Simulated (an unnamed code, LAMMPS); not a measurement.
# Site preference of a vacancy of O in amorphous 14HfO2-86SiO2 (mol %) (84 atoms), part 3 of 3

Aim: make a vacancy of O at several sites of amorphous 14HfO2-86SiO2 (mol %) (84 atoms), relax each, and compare their energies.

unnamed code; Kohn-Sham DFT, PBE, PAW (set soft_2), plane waves.

The cell: 4 Hf, 24 Si and 56 O. The quench rate of 50 K/ps is orders of magnitude faster than experiment. The starting topology of bonds comes from the classical model. Only the Γ point is sampled, in a cell whose shortest periodic width is 11 Å. No spin–orbit coupling is included.

So far. Step 7 (Vacancy of O, site O79): The relaxation converged after 12 steps, 0.564 eV below its start, with a largest force component of 0.020 eV/Å.

## Step 8: Vacancy of O, site O30

The site has 2 bonded neighbours (Si2) at 1.63 Å on average. 

input.yaml reads:

```yaml
crystal:
  lattice:
    - [10.7805, 0.0, 0.0]
    - [0.0, 10.7805, 0.0]
    - [0.0, 0.0, 10.7805]
  atoms:
    [... atom lines 1 to 26 left out ...]
    - { symbol: Si, position: [0.70397, 0.60166, 0.6661] }
    - { symbol: Si, position: [0.02018, 0.20425, 0.7256] }
    - { symbol: O, position: [0.4083, 0.1934, 0.30676] }
    - { symbol: O, position: [0.58476, 0.51014, 0.7014] }
    - { symbol: O, position: [0.21084, 0.68578, 0.60089] }
    - { symbol: O, position: [0.92102, 0.47345, 0.95041] }
    - { symbol: O, position: [0.98714, 0.31185, 0.43028] }
    [... atom lines 34 to 83 left out ...]
kpoints:
  mp_grid: { grid: [1, 1, 1] }
hamiltonian:
  xc: pbe
scf:
  occupations: { method: fermi_dirac, width: 0.025 }
output:
  forces: true
  eigenvalues: true
relax:
  f_tol: 0.05
  max_steps: 90
```

Command:

```sh
> dft run input.yaml --threads 4 --pin off --max-ram 8192MiB --backend cpu --events-out ev --progress --plain --runs-dir out
```

Numbers of over 12 decimals in the logs are rounded to 6 here.

The program printed:

```text
[...]
Crystal: 83 atoms, lattice volume = 1252.901 Å³
Basis set: ecut = 420 eV, 24405 PW (Γ), exchange–correlation on 150×150×150 points (8 copies of the dense FFT grid, shifted against one another)
Bands: 348, of which v1, the nominal top of the filled ones, is band 265 counted from 1 (264 counted from 0)
Symmetry: 1 space group operations
[...]
k-points: 1
[...]
SCF iter   1: F=—  HF=-109444.081445 eV  |F-HF|=—  |Δ(HF+E_count)|=         —  Δρ=2.84e-3  dr2=1.69e-1  ethr=1.77e-3  ⟨swp⟩=6.0  Hψ=1499  notcnv=0  defer=67
[...]
SCF iter   5: F=—  HF=-109444.054762 eV  |F-HF|=—  |Δ(HF+E_count)|=   1.38e-4  Δρ=1.38e-4  dr2=2.34e-4  ethr=2.12e-7  ⟨swp⟩=2.0  Hψ=534  notcnv=0  defer=78
SCF iter   6: F=-109444.054723 eV  HF=-109444.054728 eV  |F-HF|=4.79e-6  |Δ(HF+E_count)|=   3.45e-5  Δρ=4.76e-5  dr2=3.02e-5  ethr=1.18e-8  ⟨swp⟩=12.0  Hψ=2134  notcnv=0
SCF 1 converged in 6 iterations: F = -109444.054723 eV  dr2 = 3.02e-5
[...]
relax step   1: F+E_penalty+E_count = -109444.05472297 eV  Δ(F+E_penalty+E_count) = +0.000e0 eV  max|allowed force component| = 2.143e0 eV/Å  Δτ_max = 0.0000 Å  (6 SCF iters, dr2 threshold 6.25e-5 eV, accepted)
[...]
relax step   2: F+E_penalty+E_count = -109444.69928686 eV  Δ(F+E_penalty+E_count) = -6.446e-1 eV  max|allowed force component| = 7.634e-1 eV/Å  Δτ_max = 0.1983 Å  (7 SCF iters, dr2 threshold 1.00e-4 eV, accepted)
[...]
relax step   3: F+E_penalty+E_count = -109444.76127624 eV  Δ(F+E_penalty+E_count) = -6.199e-2 eV  max|allowed force component| = 8.019e-1 eV/Å  Δτ_max = 0.2000 Å  (7 SCF iters, dr2 threshold 3.64e-5 eV, accepted)
relax step   4: F+E_penalty+E_count = -109444.92510964 eV  Δ(F+E_penalty+E_count) = -1.638e-1 eV  max|allowed force component| = 8.592e-1 eV/Å  Δτ_max = 0.0944 Å  (6 SCF iters, dr2 threshold 8.16e-5 eV, accepted)
relax step   5: F+E_penalty+E_count = -109444.96227723 eV  Δ(F+E_penalty+E_count) = -3.717e-2 eV  max|allowed force component| = 3.293e-1 eV/Å  Δτ_max = 0.0278 Å  (5 SCF iters, dr2 threshold 1.00e-4 eV, accepted)
relax step   6: F+E_penalty+E_count = -109444.75733203 eV  Δ(F+E_penalty+E_count) = +2.049e-1 eV  max|allowed force component| = 2.240e0 eV/Å  Δτ_max = 0.2000 Å  (7 SCF iters, dr2 threshold 1.59e-5 eV, rejected (line search))
relax step   7: F+E_penalty+E_count = -109445.00566254 eV  Δ(F+E_penalty+E_count) = -4.339e-2 eV  max|allowed force component| = 1.174e-1 eV/Å  Δτ_max = 0.1000 Å  (10 SCF iters, accepted)
relax step   8: F+E_penalty+E_count = -109444.99832884 eV  Δ(F+E_penalty+E_count) = +7.334e-3 eV  max|allowed force component| = 1.312e-1 eV/Å  Δτ_max = 0.1000 Å  (9 SCF iters, rejected (line search))
relax step   9: F+E_penalty+E_count = -109445.01374610 eV  Δ(F+E_penalty+E_count) = -8.084e-3 eV  max|allowed force component| = 5.818e-2 eV/Å  Δτ_max = 0.0480 Å  (9 SCF iters, accepted)
[...]
relax step  10: F+E_penalty+E_count = -109445.01490092 eV  Δ(F+E_penalty+E_count) = -1.155e-3 eV  max|allowed force component| = 4.246e-2 eV/Å  Δτ_max = 0.0165 Å  (7 SCF iters, accepted)
SCF converged after 7 iterations
Free energy (F): -109445.014901 eV
[...]
Internal energy: -109445.014901 eV  (E = F + TS)
E sigma→0 (E₀):  -109445.014901 eV
Fermi energy:    4.811178 eV
[...]
Σ components = -109445.014901   (vs F -109445.014901, Δ=0.00e0)
--- Forces (eV/Å), atoms counted from 1 ---
  atom   1  Hf     0.00150258    -0.00891662     0.00639132
  atom   2  Hf     0.01954848     0.01969991     0.00266858
  atom   3  Hf    -0.00452752    -0.00618787     0.00208518
  atom   4  Hf    -0.03773916    -0.01577454    -0.01305142
[...]
atom  83  O      0.00829179    -0.02289650     0.01754537
  max |Σ_I F_I| component: 3.15e-5 eV/Å
--- Band table (eV) ---
[...]
--- Relaxed structure (10 steps of the walk, 8 accepted, 0 SCFs on fresh bases) ---
  F+E_penalty+E_count = -109445.01490092 eV   max|allowed force component| = 4.246e-2 eV/Å
  atoms:
    - { symbol: Hf, position: [0.098608, 0.425574, 0.335630] }
    - { symbol: Hf, position: [0.169366, 0.041840, 0.917258] }
    - { symbol: Hf, position: [0.888520, 0.518412, 0.118810] }
    - { symbol: Hf, position: [0.852433, 0.996474, 0.031179] }
[...]
- { symbol: O, position: [0.090410, 0.428438, 0.141689] }
```

Run time: 12 min. Hardware: 4 threads of AMD EPYC (Zen 3), shared host; peak memory 1.6 GiB.

The relaxation converged after 10 steps, 0.960 eV below its start, with a largest force component of 0.042 eV/Å.

## Step 9: Vacancy of O, site O48

The site has 2 bonded neighbours (HfSi) at 1.84 Å on average. 

Input and log are left out; they have the form of those shown for this kind of step.

Elapsed: 15 min, on 4 threads of AMD EPYC (Zen 3), shared host; peak memory 1.6 GiB; 31 min of CPU time.

The relaxation converged after 15 steps, 0.269 eV below its start, with a largest force component of 0.025 eV/Å.

The surroundings of the place of the removed atom, after relaxation: 10 atoms, nearest first, with positions taken from that point. Atoms keep their numbers of the cell before the removal, where the removed atom was number 48.

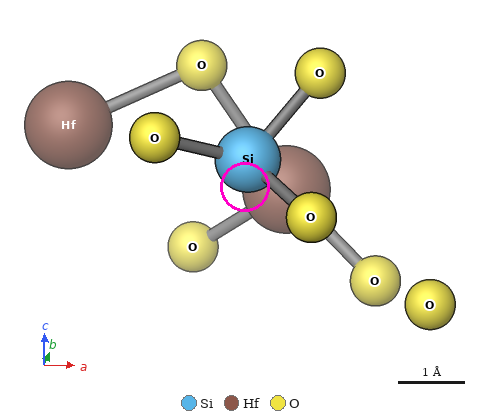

The atoms of the table, within 3.5 Å (arrows a, b, c point along x, y, z); some may hide others. A ring marks the centre wherever it is empty.

```csv
atom,x,y,z,distance (Å),bonds
Si22,0.16,-1.13,0.75,1.37,3
Hf2,0.43,1.80,-0.50,1.91,4
O54,1.16,-0.53,2.01,2.38,2
O81,-0.92,1.90,1.35,2.51,3
O61,1.28,-2.28,0.21,2.62,2
O53,-1.18,-1.98,1.25,2.62,2
O38,1.90,1.21,-1.70,2.82,2
O39,-1.03,2.38,-1.65,3.07,2
Hf4,-2.87,1.31,0.46,3.19,4
O62,3.00,-1.14,-1.37,3.49,2
```

The column of bonds counts only the pairs O-Si within 2.08 Å, O-Hf within 2.82 Å; other neighbours, such as metal atoms beside each other in a compound, aren't counted, and periodic images can show an atom twice.

The largest move is 0.61 Å, by O62.

## Step 10: Vacancy of O, site O53

The site has 2 bonded neighbours (HfSi) at 1.88 Å on average. 

Input and log are left out; they have the form of those shown for this kind of step.

It took 6.4 min on 4 threads of AMD EPYC (Zen 3), shared host; peak memory 1.6 GiB; 20 min of CPU time.

The relaxation converged after 11 steps, 0.456 eV below its start, with a largest force component of 0.038 eV/Å.

## Step 11: Vacancy of O, site O42

The site has 2 bonded neighbours (Si2) at 1.64 Å on average. 

input.yaml, the sections that differ from step 8:

```yaml
crystal:
  lattice:
    - [10.7805, 0.0, 0.0]
    - [0.0, 10.7805, 0.0]
    - [0.0, 0.0, 10.7805]
  atoms:
    [... atom lines 1 to 38 left out ...]
    - { symbol: O, position: [0.01606, 0.09415, 0.83251] }
    - { symbol: O, position: [0.62604, 0.14592, 0.21439] }
    - { symbol: O, position: [0.54289, 0.13937, 0.50657] }
    - { symbol: O, position: [0.59127, 0.33826, 0.07366] }
    - { symbol: O, position: [0.98947, 0.63678, 0.53287] }
    - { symbol: O, position: [0.71158, 0.98959, 0.6309] }
    - { symbol: O, position: [0.48596, 0.38429, 0.44523] }
    [... atom lines 46 to 83 left out ...]
# kpoints, hamiltonian, scf, output, relax: as in step 8
```

The program printed:

```text
[...]
Crystal: 83 atoms, lattice volume = 1252.901 Å³
Basis set: ecut = 420 eV, 24405 PW (Γ), exchange–correlation on 150×150×150 points (8 copies of the dense FFT grid, shifted against one another)
Bands: 348, of which v1, the nominal top of the filled ones, is band 265 counted from 1 (264 counted from 0)
Symmetry: 1 space group operations
[...]
k-points: 1
[...]
SCF iter   1: F=—  HF=-109443.745493 eV  |F-HF|=—  |Δ(HF+E_count)|=         —  Δρ=2.65e-3  dr2=1.43e-1  ethr=1.77e-3  ⟨swp⟩=6.0  Hψ=1392  notcnv=0  defer=70
[...]
SCF iter   5: F=—  HF=-109443.739779 eV  |F-HF|=—  |Δ(HF+E_count)|=   2.82e-5  Δρ=1.15e-4  dr2=1.73e-4  ethr=1.79e-7  ⟨swp⟩=2.0  Hψ=533  notcnv=0  defer=79
SCF iter   6: F=-109443.739758 eV  HF=-109443.739772 eV  |F-HF|=1.35e-5  |Δ(HF+E_count)|=   7.19e-6  Δρ=5.12e-5  dr2=3.43e-5  ethr=1.18e-8  ⟨swp⟩=12.0  Hψ=2186  notcnv=0
SCF 1 converged in 6 iterations: F = -109443.739758 eV  dr2 = 3.43e-5
[...]
relax step   1: F+E_penalty+E_count = -109443.73975836 eV  Δ(F+E_penalty+E_count) = +0.000e0 eV  max|allowed force component| = 1.491e0 eV/Å  Δτ_max = 0.0000 Å  (6 SCF iters, dr2 threshold 6.25e-5 eV, accepted)
[...]
relax step   2: F+E_penalty+E_count = -109444.09754496 eV  Δ(F+E_penalty+E_count) = -3.578e-1 eV  max|allowed force component| = 7.805e-1 eV/Å  Δτ_max = 0.1757 Å  (7 SCF iters, dr2 threshold 1.00e-4 eV, accepted)
[...]
relax step   3: F+E_penalty+E_count = -109444.19769468 eV  Δ(F+E_penalty+E_count) = -1.001e-1 eV  max|allowed force component| = 7.706e-1 eV/Å  Δτ_max = 0.1943 Å  (7 SCF iters, dr2 threshold 3.81e-5 eV, accepted)
relax step   4: F+E_penalty+E_count = -109444.16657160 eV  Δ(F+E_penalty+E_count) = +3.112e-2 eV  max|allowed force component| = 1.133e0 eV/Å  Δτ_max = 0.2000 Å  (7 SCF iters, dr2 threshold 1.00e-4 eV, rejected (line search))
relax step   5: F+E_penalty+E_count = -109444.29590601 eV  Δ(F+E_penalty+E_count) = -9.821e-2 eV  max|allowed force component| = 2.160e-1 eV/Å  Δτ_max = 0.0635 Å  (10 SCF iters, accepted)
relax step   6: F+E_penalty+E_count = -109444.32235652 eV  Δ(F+E_penalty+E_count) = -2.645e-2 eV  max|allowed force component| = 2.276e-1 eV/Å  Δτ_max = 0.0671 Å  (7 SCF iters, dr2 threshold 3.67e-6 eV, accepted)
relax step   7: F+E_penalty+E_count = -109444.37904144 eV  Δ(F+E_penalty+E_count) = -5.668e-2 eV  max|allowed force component| = 2.188e-1 eV/Å  Δτ_max = 0.1500 Å  (7 SCF iters, dr2 threshold 4.07e-6 eV, accepted)
relax step   8: F+E_penalty+E_count = -109444.40805915 eV  Δ(F+E_penalty+E_count) = -2.902e-2 eV  max|allowed force component| = 2.055e-1 eV/Å  Δτ_max = 0.0894 Å  (5 SCF iters, dr2 threshold 4.42e-5 eV, accepted)
relax step   9: F+E_penalty+E_count = -109444.43927448 eV  Δ(F+E_penalty+E_count) = -3.122e-2 eV  max|allowed force component| = 1.522e-1 eV/Å  Δτ_max = 0.0889 Å  (5 SCF iters, dr2 threshold 3.72e-5 eV, accepted)
relax step  10: F+E_penalty+E_count = -109444.47221029 eV  Δ(F+E_penalty+E_count) = -3.294e-2 eV  max|allowed force component| = 8.856e-2 eV/Å  Δτ_max = 0.1618 Å  (7 SCF iters, dr2 threshold 1.27e-5 eV, accepted)
relax step  11: F+E_penalty+E_count = -109444.45288279 eV  Δ(F+E_penalty+E_count) = +1.933e-2 eV  max|allowed force component| = 3.505e-1 eV/Å  Δτ_max = 0.0453 Å  (7 SCF iters, dr2 threshold 2.65e-6 eV, rejected (line search))
[...]
relax step  12: F+E_penalty+E_count = -109444.47716039 eV  Δ(F+E_penalty+E_count) = -4.950e-3 eV  max|allowed force component| = 1.687e-2 eV/Å  Δτ_max = 0.0226 Å  (9 SCF iters, accepted)
SCF converged after 9 iterations
Free energy (F): -109444.477160 eV
[...]
Internal energy: -109444.477160 eV  (E = F + TS)
E sigma→0 (E₀):  -109444.477160 eV
Fermi energy:    4.732689 eV
[...]
Σ components = -109444.477160   (vs F -109444.477160, Δ=0.00e0)
--- Forces (eV/Å), atoms counted from 1 ---
  atom   1  Hf     0.00827696     0.01334675    -0.00258352
  atom   2  Hf     0.00663372     0.00504306    -0.00244347
  atom   3  Hf    -0.00551218     0.00461003    -0.00117853
  atom   4  Hf     0.01342600    -0.00678238     0.00522138
[...]
atom  83  O      0.00015132     0.00296321    -0.00886065
  max |Σ_I F_I| component: 8.54e-5 eV/Å
--- Band table (eV) ---
[...]
--- Relaxed structure (12 steps of the walk, 10 accepted, 0 SCFs on fresh bases) ---
  F+E_penalty+E_count = -109444.47716039 eV   max|allowed force component| = 1.687e-2 eV/Å
  atoms:
    - { symbol: Hf, position: [0.095581, 0.421671, 0.335388] }
    - { symbol: Hf, position: [0.165427, 0.033996, 0.931349] }
    - { symbol: Hf, position: [0.888754, 0.523651, 0.122120] }
    - { symbol: Hf, position: [0.850134, 0.996511, 0.025357] }
[...]
- { symbol: O, position: [0.090474, 0.419807, 0.143526] }
```

Wall time 6.9 min (4 threads); peak memory 1.6 GiB.

The relaxation converged after 12 steps, 0.737 eV below its start, with a largest force component of 0.017 eV/Å.

## Step 12: Vacancy of O, site O78

The site has 2 bonded neighbours (Si2) at 1.65 Å on average. 

Input and log are left out; they have the form of those shown for this kind of step.

Run time: 8 min. Hardware: 4 threads of AMD EPYC (Zen 3), shared host; peak memory 1.6 GiB; 22 min of CPU time.

The relaxation converged after 11 steps, 0.425 eV below its start, with a largest force component of 0.022 eV/Å.

The surroundings of the place of the removed atom, after relaxation: 10 atoms, nearest first, with positions taken from that point. Atoms keep their numbers of the cell before the removal, where the removed atom was number 78.

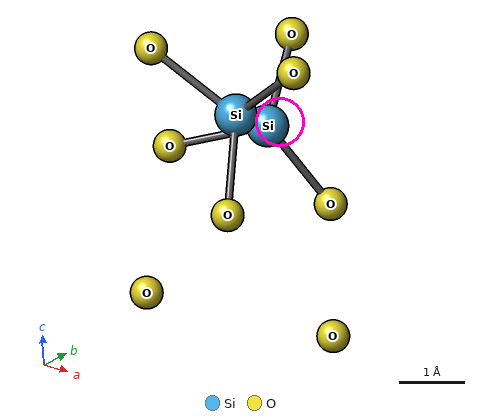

The atoms of the table, within 3.5 Å (arrows a, b, c point along x, y, z); some may hide others. A ring marks the centre wherever it is empty.

```csv
atom,x,y,z,distance (Å),bonds
Si7,-0.98,0.75,-0.57,1.36,3
Si17,0.26,-1.26,0.63,1.43,3
O66,-0.34,1.40,-1.96,2.44,2
O82,-1.51,1.95,0.43,2.50,2
O65,-2.36,-0.03,-1.00,2.56,2
O60,-1.05,-1.73,1.58,2.57,2
O56,0.98,-2.33,-0.52,2.58,3
O44,1.56,-1.29,1.68,2.63,2
O37,-1.31,-1.82,-2.60,3.43,2
O53,1.79,-0.93,-2.84,3.49,2
```

The column of bonds counts only the pairs O-Si within 2.12 Å, O-Hf within 2.82 Å; other neighbours, such as metal atoms beside each other in a compound, aren't counted, and periodic images can show an atom twice.

The largest move is 0.31 Å, by Si7.

## Step 13: The sites compared

All these cells hold the same atoms, so their energies can be compared with no chemical potential.

```csv
site,neighbours,mean distance (Å),atoms within 6 Å,energy over the best site (eV),before relaxation (eV),gain on relaxing (eV)
O62,Si2,1.61,58,0.00,0.10,1.61
O30,Si2,1.63,59,0.56,0.00,0.96
O79,Si2,1.65,59,0.98,0.02,0.56
O81,Hf2Si,2.08,57,1.05,0.04,0.51
O53,HfSi,1.88,63,1.06,0.00,0.46
O42,Si2,1.64,66,1.10,0.32,0.74
O78,Si2,1.65,61,1.29,0.20,0.43
O48,HfSi,1.84,56,1.57,0.32,0.27
```

Neighbours are those of the relaxed host within 2.08 Å (O-Si), 2.82 Å (O-Hf); other pairs aren't counted.

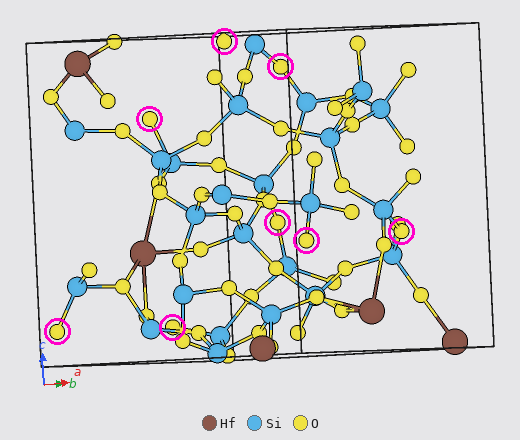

The relaxed cell with the tried sites ringed. Bonds to atoms that aren't drawn are left out. Some periodic images of atoms are drawn too.

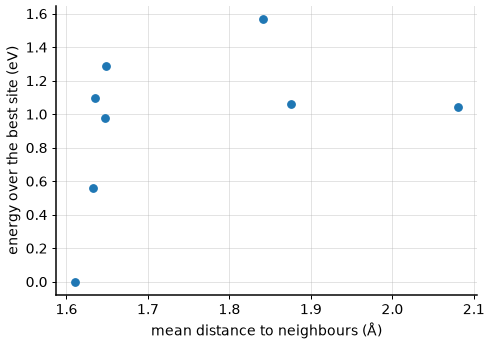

Site energy against the site's surroundings.

## Step 14: Findings

The cheapest site is O62 (2 neighbours, Si2); the dearest, O48 (2 neighbours, HfSi), costs 1.6 eV more. By coordination the energies over the best site are 0.00 to 1.57 eV with 2 neighbours and 1.05 eV with 3 neighbours. Relaxation changes the order: the best site before relaxing was O53.

**Limits.** Defects are neutral and interact with their images. The defect cells ran without spin polarisation, so cut bonds can't carry moments. In a disordered cell the relaxation can also rearrange atoms far from the site. Only 8 of the 56 O sites were tried; unless symmetry makes the others alike to these, a cheaper one may exist. The pressure of -3.3 GPa means that a free cell would contract at this level.

The DFT runs together took 1.7 h of wall time.

[Logs are printed without paths, hosts, clocks, repeated set-up lines and the standing remarks that a program may print on its own settings, such as how far it seeks lower states.]

[Hosts, paths, dates, database ids (printed as entryN), source tags and the programs' standing remarks are cut or masked in the printed files.]
